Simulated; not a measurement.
## Geometry relaxation, with input and output: Mg2AlGaC6N6 (part 1 of 3)

The run: geometry relaxation of Mg2AlGaC6N6 (Fm-3m, 16 atoms in the cell). Method and program: DFT PBE, scalar-relativistic, plane waves, PAW, no spin polarisation.

The structure was made by a generator, so it may or may not be a known phase.

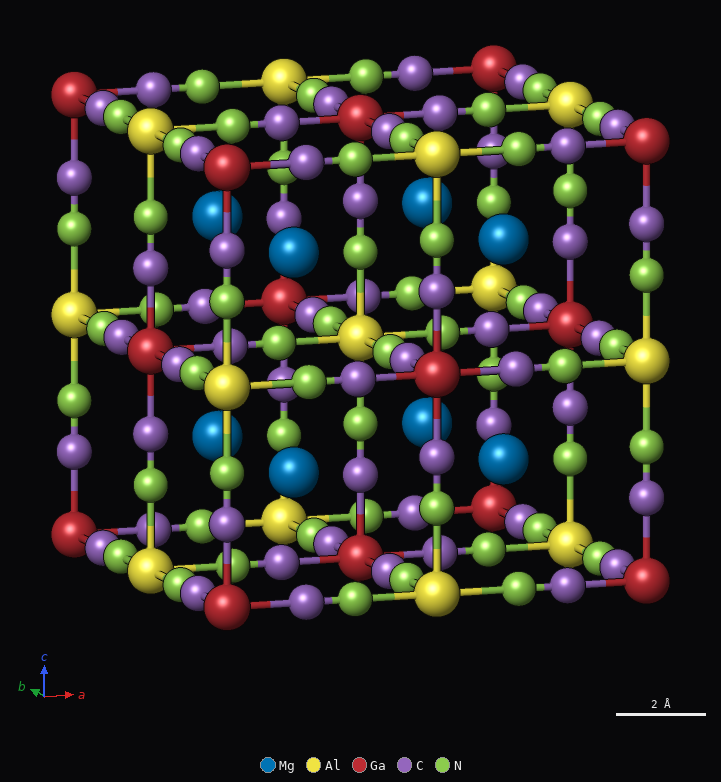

The input geometry (ball-and-stick view of the cell 4 times as large as that of the calculation, set on its symmetry axes, seen slightly off an axis). An atom can appear more than once, as a periodic image.

**Input**
```yaml
crystal:
  lattice:
    - [0.0, 5.0285, 5.0285]
    - [5.0285, 0.0, 5.0285]
    - [5.0285, 5.0285, 0.0]
  atoms:
    - { symbol: Mg, position: [0.25, 0.25, 0.25] }
    - { symbol: Mg, position: [0.75, 0.75, 0.75] }
    - { symbol: Al, position: [0.5, 0.5, 0.5] }
    - { symbol: Ga, position: [0.0, 0.0, 0.0] }
    - { symbol: C, position: [0.81147459, 0.18852541, 0.18852541] }
    - { symbol: C, position: [0.18852541, 0.81147459, 0.18852541] }
    - { symbol: C, position: [0.18852541, 0.18852541, 0.81147459] }
    - { symbol: C, position: [0.18852541, 0.81147459, 0.81147459] }
    - { symbol: C, position: [0.81147459, 0.18852541, 0.81147459] }
    - { symbol: C, position: [0.81147459, 0.81147459, 0.18852541] }
    - { symbol: "N", position: [0.69513772, 0.30486228, 0.30486228] }
    - { symbol: "N", position: [0.30486228, 0.69513772, 0.30486228] }
    - { symbol: "N", position: [0.30486228, 0.30486228, 0.69513772] }
    - { symbol: "N", position: [0.30486228, 0.69513772, 0.69513772] }
    - { symbol: "N", position: [0.69513772, 0.30486228, 0.69513772] }
    - { symbol: "N", position: [0.69513772, 0.69513772, 0.30486228] }
basis:
  ecutwfc: 420
kpoints:
  mp_grid: { grid: [4, 4, 4] }
hamiltonian:
  xc: pbe
scf:
  occupations: { method: gaussian, width: 0.1 }
  lower_state_search: "off"
output:
  forces: true
  stress: true
  eigenvalues: true
relax:
  adjacent_minimum: "off"
  f_tol: 0.04
  max_steps: 70
  cell: { stress_tol: 0.4 }
```

Launch command:
```bash
dft run input.yaml --threads 1 --pin off --max-ram 2560MiB --backend cpu --events-out ev --progress --plain --runs-dir out
```

**Output**
```
Engine: dft, x86_64-unknown-linux-gnu
Pseudopotentials: kind: paw
Pseudopotential: Mg, paw, valence charge 10, recommended cutoff 420 eV (normal), Mg.paw
Pseudopotential: Al, paw, valence charge 3, recommended cutoff 420 eV (normal), Al.paw
Pseudopotential: Ga, paw, valence charge 13, recommended cutoff 420 eV (normal), Ga.paw
Pseudopotential: C, paw, valence charge 4, recommended cutoff 420 eV (normal), C.paw
Pseudopotential: N, paw, valence charge 5, recommended cutoff 420 eV (normal), N.paw
Functional definition: PBE
  parameter kappa = 0.804
  parameter beta = 0.06672455060314922
  exchange = pbe_x(kappa = kappa, mu = beta*pi^2/3)
  correlation = pbe_c(beta = beta)
Crystal: 16 atoms, lattice volume = 254.299 Å³
Basis set: ecut = 420 eV, 4957 PW (Γ), exchange–correlation on 96×96×96 points (8 copies of the dense FFT grid, shifted against one another)
Bands: 61, of which v1, the nominal top of the filled ones, is band 45 counted from 1 (44 counted from 0)
Symmetry: 48 space group operations
Space group: Fm-3m (ITA 225), of the structure as read, at distance tolerance 6.3e-5 Å
k-points: 8 of 64
Non-local potential: Mg, projectors of the file, l = 0: 3, l = 1: 2, l = 2: 1
Non-local potential: Al, projectors of the file, l = 0: 2, l = 1: 2, l = 2: 1
Non-local potential: Ga, projectors of the file, l = 0: 2, l = 1: 2, l = 2: 3, l = 3: 1
Non-local potential: C, projectors of the file, l = 0: 2, l = 1: 2, l = 2: 1
Non-local potential: N, projectors of the file, l = 0: 2, l = 1: 2, l = 2: 1
PAW form: soft (Blöchl's): semilocal exchange-correlation on the pseudo side does not see the compensation charge
PAW one-centre angular grid: Mg, 110 points (default); XC on 64 Gauss nodes
PAW one-centre angular grid: Al, 110 points (default); XC on 64 Gauss nodes
PAW one-centre angular grid: Ga, 590 points (default); XC on 64 Gauss nodes
PAW one-centre angular grid: C, 110 points (default); XC on 64 Gauss nodes
PAW one-centre angular grid: N, 110 points (default); XC on 64 Gauss nodes
Initial density: superposition of atomic densities (neutral atoms: chi_scale 0, normalization atom), corrected by the library's trained network
Initial wavefunctions: pseudopotential atomic-orbital guess
Functional: x = pbe(κ = 0.804, μ = 0.2195149727645171), c = pbe(β = 0.06672455060314922)
SCF iter   1: F=—  HF=-11969.079715 eV  |F-HF|=—  |Δ(HF+E_count)|=         —  Δρ=1.25e-2  dr2=8.50e-1  ethr=1.77e-3  ⟨swp⟩=8.5  Hψ=2340  notcnv=0
preconditioner: auto → Resta (q_TF=auto, 2.295 Å⁻¹)  ε∞=3.6  [insulator: Δε(μ)=0.571 eV  Ē_g=12.536 eV  σ=0.100 eV  W_gap=1.00  n_scr=58 (ndim 8)  ℏωp=20.0 eV  f_vac=0.033  D(μ)=0.00/eV (n_scr^D=0)  ε∞_Penn≈3.6]
SCF iter   2: F=—  HF=-11968.943686 eV  |F-HF|=—  |Δ(HF+E_count)|=   1.36e-1  Δρ=8.81e-3  dr2=2.76e-1  ethr=9.44e-4  ⟨swp⟩=2.4  Hψ=807  notcnv=0  defer=71
SCF iter   3: F=—  HF=-11968.897289 eV  |F-HF|=—  |Δ(HF+E_count)|=   4.64e-2  Δρ=3.90e-3  dr2=9.48e-2  ethr=3.06e-4  ⟨swp⟩=2.1  Hψ=751  notcnv=0  defer=71
SCF iter   4: F=—  HF=-11968.875927 eV  |F-HF|=—  |Δ(HF+E_count)|=   2.14e-2  Δρ=9.00e-4  dr2=1.25e-3  ethr=1.05e-4  ⟨swp⟩=2.0  Hψ=552  notcnv=0  defer=71
SCF iter   5: F=—  HF=-11968.876560 eV  |F-HF|=—  |Δ(HF+E_count)|=   6.33e-4  Δρ=3.87e-4  dr2=3.50e-4  ethr=1.39e-6  ⟨swp⟩=2.1  Hψ=937  notcnv=0  defer=67
SCF iter   6: F=—  HF=-11968.876646 eV  |F-HF|=—  |Δ(HF+E_count)|=   8.54e-5  Δρ=1.37e-4  dr2=5.71e-5  ethr=3.89e-7  ⟨swp⟩=2.0  Hψ=669  notcnv=0  defer=67
SCF iter   7: F=—  HF=-11968.876474 eV  |F-HF|=—  |Δ(HF+E_count)|=   1.72e-4  Δρ=4.12e-5  dr2=7.42e-6  ethr=6.34e-8  ⟨swp⟩=2.0  Hψ=669  notcnv=0  defer=67
SCF iter   8: F=—  HF=-11968.876476 eV  |F-HF|=—  |Δ(HF+E_count)|=   1.61e-6  Δρ=1.44e-5  dr2=7.14e-7  ethr=8.24e-9  ⟨swp⟩=2.0  Hψ=669  notcnv=0  defer=67
SCF iter   9: F=-11968.876476 eV  HF=-11968.876476 eV  |F-HF|=1.28e-8  |Δ(HF+E_count)|=   6.30e-7  Δρ=2.89e-6  dr2=3.25e-8  ethr=1.11e-10  ⟨swp⟩=11.4  Hψ=2351  notcnv=0
SCF 1 converged in 9 iterations: F = -11968.876476 eV  dr2 = 3.25e-8
  greatest PAW one-centre occupation: 1.000 electrons in one spin orbital (limit 2), on the Mg atom at site 1 (counted from 0), in its partial waves of l = 0
relax step   1: F+E_penalty+E_count = -11968.87647628 eV  Δ(F+E_penalty+E_count) = +0.000e0 eV  max|allowed force component| = 4.532e0 eV/Å  Δτ_max = 0.0000 Å  P = +11.570 GPa  Ω = 254.299 Å³  (9 SCF iters, dr2 threshold 1.00e-7 eV, accepted)
Crystal: 16 atoms, lattice volume = 275.855 Å³
Basis set: ecut = 420 eV, 5329 PW (Γ), exchange–correlation on 96×96×96 points (8 copies of the dense FFT grid, shifted against one another)
Initial density: handed on by an earlier stage of this run
Initial wavefunctions: those handed on with the density
iter 1 solved again at ethr=1.31e-3 eV; its pass at ethr=3.10e-3 eV (dr2=1.18e0 eV) is discarded
SCF iter   1: F=—  HF=-11971.548818 eV  |F-HF|=—  |Δ(HF+E_count)|=         —  Δρ=2.43e-2  dr2=1.32e0  ethr=1.31e-3  ⟨swp⟩=1.0  Hψ=2367  notcnv=0
preconditioner: auto → Resta (q_TF=auto, 2.264 Å⁻¹)  ε∞=3.4  [insulator: Δε(μ)=0.817 eV  Ē_g=12.380 eV  σ=0.100 eV  W_gap=1.00  n_scr=58 (ndim 8)  ℏωp=19.2 eV  f_vac=0.045  D(μ)=0.00/eV (n_scr^D=0)  ε∞_Penn≈3.4]
SCF iter   2: F=—  HF=-11971.361544 eV  |F-HF|=—  |Δ(HF+E_count)|=   1.87e-1  Δρ=1.26e-2  dr2=3.72e-1  ethr=1.31e-3  ⟨swp⟩=2.2  Hψ=927  notcnv=0
SCF iter   3: F=—  HF=-11971.304834 eV  |F-HF|=—  |Δ(HF+E_count)|=   5.67e-2  Δρ=6.47e-3  dr2=6.13e-2  ethr=4.14e-4  ⟨swp⟩=2.8  Hψ=878  notcnv=0  defer=34
SCF iter   4: F=—  HF=-11971.295768 eV  |F-HF|=—  |Δ(HF+E_count)|=   9.07e-3  Δρ=1.96e-3  dr2=6.56e-3  ethr=6.81e-5  ⟨swp⟩=2.4  Hψ=713  notcnv=0  defer=34
SCF iter   5: F=—  HF=-11971.294830 eV  |F-HF|=—  |Δ(HF+E_count)|=   9.37e-4  Δρ=4.01e-4  dr2=4.16e-4  ethr=7.29e-6  ⟨swp⟩=2.0  Hψ=653  notcnv=0  defer=34
SCF iter   6: F=—  HF=-11971.294682 eV  |F-HF|=—  |Δ(HF+E_count)|=   1.49e-4  Δρ=1.07e-4  dr2=4.79e-5  ethr=4.62e-7  ⟨swp⟩=2.0  Hψ=691  notcnv=0  defer=35
SCF iter   7: F=—  HF=-11971.294723 eV  |F-HF|=—  |Δ(HF+E_count)|=   4.16e-5  Δρ=2.48e-5  dr2=2.21e-6  ethr=5.32e-8  ⟨swp⟩=2.0  Hψ=697  notcnv=0  defer=35
SCF iter   8: F=-11971.294726 eV  HF=-11971.294726 eV  |F-HF|=1.61e-7  |Δ(HF+E_count)|=   3.16e-6  Δρ=5.63e-6  dr2=1.06e-7  ethr=1.78e-9  ⟨swp⟩=10.4  Hψ=2359  notcnv=0
SCF 2 converged in 8 iterations: F = -11971.294726 eV  dr2 = 1.06e-7
relax step   2: F+E_penalty+E_count = -11971.29472648 eV  Δ(F+E_penalty+E_count) = -2.418e0 eV  max|allowed force component| = 1.622e0 eV/Å  Δτ_max = 0.0848 Å  P = +3.967 GPa  Ω = 275.855 Å³  energy of the carried Pulay correction = -4.546e-2 eV  (8 SCF iters, dr2 threshold 1.60e-6 eV, accepted)
Crystal: 16 atoms, lattice volume = 288.745 Å³
Basis set: ecut = 420 eV, 5673 PW (Γ), exchange–correlation on 96×96×96 points (8 copies of the dense FFT grid, shifted against one another)
iter 1 solved again at ethr=3.37e-4 eV; its pass at ethr=3.10e-3 eV (dr2=3.04e-1 eV) is discarded
SCF iter   1: F=—  HF=-11971.807701 eV  |F-HF|=—  |Δ(HF+E_count)|=         —  Δρ=1.26e-2  dr2=3.47e-1  ethr=3.37e-4  ⟨swp⟩=1.0  Hψ=2353  notcnv=0
eigensolver tolerance schedule calibrated: the retry pair's looser diagonalisation under-reported the residual by θ = 0.13 (0.13/decade); ethr = c·dr2/N_el runs at the constant in force after the calibration composes with the one it found (an armed cap, an earlier calibration), c = 5.9e-2
preconditioner: auto → Resta (q_TF=auto, 2.247 Å⁻¹)  ε∞=3.7  [insulator: Δε(μ)=0.922 eV  Ē_g=10.480 eV  σ=0.100 eV  W_gap=1.00  n_scr=58 (ndim 8)  ℏωp=17.2 eV  f_vac=0.050  D(μ)=0.00/eV (n_scr^D=0)  ε∞_Penn≈3.7]
SCF iter   2: F=—  HF=-11971.757533 eV  |F-HF|=—  |Δ(HF+E_count)|=   5.02e-2  Δρ=6.34e-3  dr2=9.24e-2  ethr=2.29e-4  ⟨swp⟩=2.0  Hψ=904  notcnv=0
SCF iter   3: F=—  HF=-11971.743340 eV  |F-HF|=—  |Δ(HF+E_count)|=   1.42e-2  Δρ=3.29e-3  dr2=1.68e-2  ethr=6.09e-5  ⟨swp⟩=2.1  Hψ=776  notcnv=0  defer=1
SCF iter   4: F=—  HF=-11971.740870 eV  |F-HF|=—  |Δ(HF+E_count)|=   2.47e-3  Δρ=1.17e-3  dr2=2.39e-3  ethr=1.11e-5  ⟨swp⟩=2.2  Hψ=671  notcnv=0  defer=1
SCF iter   5: F=—  HF=-11971.740352 eV  |F-HF|=—  |Δ(HF+E_count)|=   5.18e-4  Δρ=2.52e-4  dr2=1.49e-4  ethr=1.58e-6  ⟨swp⟩=2.0  Hψ=655  notcnv=0  defer=1
SCF iter   6: F=—  HF=-11971.740402 eV  |F-HF|=—  |Δ(HF+E_count)|=   5.07e-5  Δρ=5.09e-5  dr2=1.26e-5  ethr=9.80e-8  ⟨swp⟩=2.0  Hψ=700  notcnv=0  defer=1
SCF iter   7: F=-11971.740414 eV  HF=-11971.740413 eV  |F-HF|=8.99e-7  |Δ(HF+E_count)|=   1.11e-5  Δρ=1.36e-5  dr2=7.09e-7  ethr=1.06e-9  ⟨swp⟩=8.4  Hψ=2666  notcnv=0
SCF 3 converged in 7 iterations: F = -11971.740414 eV  dr2 = 7.09e-7
relax step   3: F+E_penalty+E_count = -11971.74041430 eV  Δ(F+E_penalty+E_count) = -4.457e-1 eV  max|allowed force component| = 3.464e-1 eV/Å  Δτ_max = 0.0460 Å  P = +1.280 GPa  Ω = 288.745 Å³  energy of the carried Pulay correction = -7.092e-2 eV  (7 SCF iters, dr2 threshold 1.60e-6 eV, accepted)
Crystal: 16 atoms, lattice volume = 294.429 Å³
Basis set: ecut = 420 eV, 5769 PW (Γ), exchange–correlation on 96×96×96 points (8 copies of the dense FFT grid, shifted against one another)
iter 1 solved again at ethr=6.14e-5 eV; its pass at ethr=3.10e-3 eV (dr2=5.53e-2 eV) is discarded
SCF iter   1: F=—  HF=-11971.794465 eV  |F-HF|=—  |Δ(HF+E_count)|=         —  Δρ=5.25e-3  dr2=6.07e-2  ethr=6.14e-5  ⟨swp⟩=1.0  Hψ=2460  notcnv=0
preconditioner: auto → Resta (q_TF=auto, 2.239 Å⁻¹)  ε∞=3.6  [insulator: Δε(μ)=0.951 eV  Ē_g=10.498 eV  σ=0.100 eV  W_gap=1.00  n_scr=58 (ndim 8)  ℏωp=17.0 eV  f_vac=0.050  D(μ)=0.00/eV (n_scr^D=0)  ε∞_Penn≈3.6]
SCF iter   2: F=—  HF=-11971.785254 eV  |F-HF|=—  |Δ(HF+E_count)|=   9.21e-3  Δρ=2.61e-3  dr2=1.58e-2  ethr=6.14e-5  ⟨swp⟩=2.0  Hψ=768  notcnv=0
SCF iter   3: F=—  HF=-11971.782775 eV  |F-HF|=—  |Δ(HF+E_count)|=   2.48e-3  Δρ=1.37e-3  dr2=3.06e-3  ethr=1.75e-5  ⟨swp⟩=2.1  Hψ=664  notcnv=0
SCF iter   4: F=—  HF=-11971.782338 eV  |F-HF|=—  |Δ(HF+E_count)|=   4.38e-4  Δρ=5.69e-4  dr2=5.88e-4  ethr=3.40e-6  ⟨swp⟩=2.1  Hψ=575  notcnv=0
SCF iter   5: F=—  HF=-11971.782231 eV  |F-HF|=—  |Δ(HF+E_count)|=   1.06e-4  Δρ=1.25e-4  dr2=3.26e-5  ethr=6.53e-7  ⟨swp⟩=2.0  Hψ=725  notcnv=0
SCF iter   6: F=—  HF=-11971.782225 eV  |F-HF|=—  |Δ(HF+E_count)|=   6.00e-6  Δρ=2.66e-5  dr2=3.06e-6  ethr=3.63e-8  ⟨swp⟩=2.0  Hψ=736  notcnv=0
SCF iter   7: F=-11971.782228 eV  HF=-11971.782228 eV  |F-HF|=1.41e-7  |Δ(HF+E_count)|=   2.60e-6  Δρ=6.34e-6  dr2=1.73e-7  ethr=1.78e-9  ⟨swp⟩=6.9  Hψ=2138  notcnv=0
SCF 4 converged in 7 iterations: F = -11971.782228 eV  dr2 = 1.73e-7
relax step   4: F+E_penalty+E_count = -11971.78222789 eV  Δ(F+E_penalty+E_count) = -4.181e-2 eV  max|allowed force component| = 7.188e-2 eV/Å  Δτ_max = 0.0186 Å  P = +0.165 GPa  Ω = 294.429 Å³  energy of the carried Pulay correction = -8.177e-2 eV  (7 SCF iters, dr2 threshold 1.60e-6 eV, accepted)
Crystal: 16 atoms, lattice volume = 295.459 Å³
Basis set: ecut = 420 eV, 5817 PW (Γ), exchange–correlation on 96×96×96 points (8 copies of the dense FFT grid, shifted against one another)
iter 1 solved again at ethr=3.88e-6 eV; its pass at ethr=3.10e-3 eV (dr2=3.50e-3 eV) is discarded
SCF iter   1: F=—  HF=-11971.782486 eV  |F-HF|=—  |Δ(HF+E_count)|=         —  Δρ=1.15e-3  dr2=2.69e-3  ethr=3.88e-6  ⟨swp⟩=2.0  Hψ=2025  notcnv=0
preconditioner: auto → Resta (q_TF=auto, 2.238 Å⁻¹)  ε∞=3.6  [insulator: Δε(μ)=0.943 eV  Ē_g=10.520 eV  σ=0.100 eV  W_gap=1.00  n_scr=58 (ndim 8)  ℏωp=17.0 eV  f_vac=0.050  D(μ)=0.00/eV (n_scr^D=0)  ε∞_Penn≈3.6]
SCF iter   2: F=—  HF=-11971.782110 eV  |F-HF|=—  |Δ(HF+E_count)|=   3.76e-4  Δρ=5.63e-4  dr2=6.85e-4  ethr=2.99e-6  ⟨swp⟩=2.0  Hψ=768  notcnv=0
SCF iter   3: F=—  HF=-11971.782014 eV  |F-HF|=—  |Δ(HF+E_count)|=   9.59e-5  Δρ=3.01e-4  dr2=1.25e-4  ethr=7.61e-7  ⟨swp⟩=2.6  Hψ=732  notcnv=0
SCF iter   4: F=—  HF=-11971.781970 eV  |F-HF|=—  |Δ(HF+E_count)|=   4.40e-5  Δρ=1.01e-4  dr2=1.57e-5  ethr=1.38e-7  ⟨swp⟩=2.2  Hψ=769  notcnv=0
SCF iter   5: F=—  HF=-11971.781968 eV  |F-HF|=—  |Δ(HF+E_count)|=   2.25e-6  Δρ=1.93e-5  dr2=9.38e-7  ethr=1.75e-8  ⟨swp⟩=2.0  Hψ=729  notcnv=0
SCF iter   6: F=-11971.781968 eV  HF=-11971.781968 eV  |F-HF|=7.12e-8  |Δ(HF+E_count)|=   2.58e-8  Δρ=4.54e-6  dr2=9.93e-8  ethr=3.59e-10  ⟨swp⟩=7.0  Hψ=2088  notcnv=0
SCF 5 converged in 6 iterations: F = -11971.781968 eV  dr2 = 9.93e-8
relax step   5: F+E_penalty+E_count = -11971.78196790 eV  Δ(F+E_penalty+E_count) = +2.600e-4 eV  max|allowed force component| = 1.125e-2 eV/Å  Δτ_max = 0.0041 Å  P = +0.002 GPa  Ω = 295.459 Å³  energy of the carried Pulay correction = -8.372e-2 eV  (6 SCF iters, dr2 threshold 3.23e-7 eV, accepted)
Basis set: ecut = 420 eV, 5817 PW (Γ), exchange–correlation on 100×100×100 points (8 copies of the dense FFT grid, shifted against one another)
Initial wavefunctions: pseudopotential atomic-orbital guess (no wavefunctions were taken with the density)
iter 1 solved again at ethr=7.41e-7 eV; its pass at ethr=3.10e-3 eV (dr2=6.67e-4 eV) is discarded
```

Run time: the PBE cell relaxation behind this (16 atoms in its input) needed 35 s (wall time) on one thread of AMD EPYC 9R45 (Zen 5), with a peak memory of 0.68 GiB. The host was shared, so the time is rough. The program was a development build.
